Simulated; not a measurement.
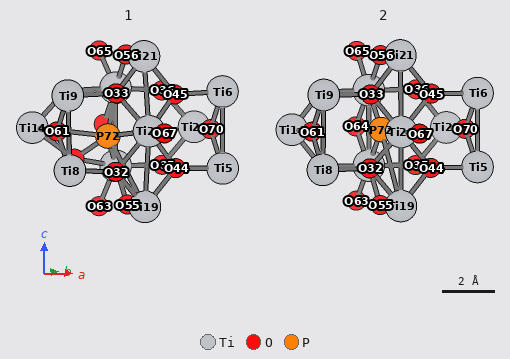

Two geometries of a defect cell of composition Ti$_{24}$O$_{47}$P (cell charge +1), drawn at one scale. One is the start of a relaxation, the other its converged end. Style: ball-and-stick. Shown: the atoms within 4.2 Å of the atom that moves most (axes of the cell of the calculation (origin shifted)), from a free direction.

Level of theory: DFT, PBEsol, PAW, plane waves. (plane-wave cutoff 420 eV; k-point mesh 1 × 1 × 1; mesh shifted by (0.25, 0.25, 0.25); collinear spin; atoms relaxed in a fixed cell; force threshold 0.03 eV/Å; at most 80 steps)

Question: Which of the two is the end point?

Answer: Structure 1 is the relaxed one. The atom that moves furthest is the P atom (0.78 Å along [−3 −2 −1]). Largest moves by element: P 0.78 Å, Ti 0.50 Å, O 0.45 Å. The cell doesn't change. Some distances before and after: O–P 2.783 → 1.666 Å, P–Ti 3.482 → 2.971 Å, P–Ti 1.956 → 2.422 Å, P–Ti 1.976 → 2.411 Å. New bonds form, among them: O–P (2.78 → 1.67 Å). Bond angles that change, for instance: Ti–P–Ti 131.8° → 108.5°, Ti–P–Ti 96.1° → 81.4°, Ti–O–Ti 130.2° → 141.0°. After 15 geometry steps the energy has fallen by 7.245 eV per cell of the calculation. The largest force component goes from 7.6 to 0.024 eV/Å. The program noted that the starting moments weren't kept. The run took 28 s on 1 × NVIDIA GB200 with 8 threads of Arm Neoverse-V2, peak memory 2 GiB.

Limits of the set-up: the cell is charged, on a uniform background, and energies carry no finite-size correction.
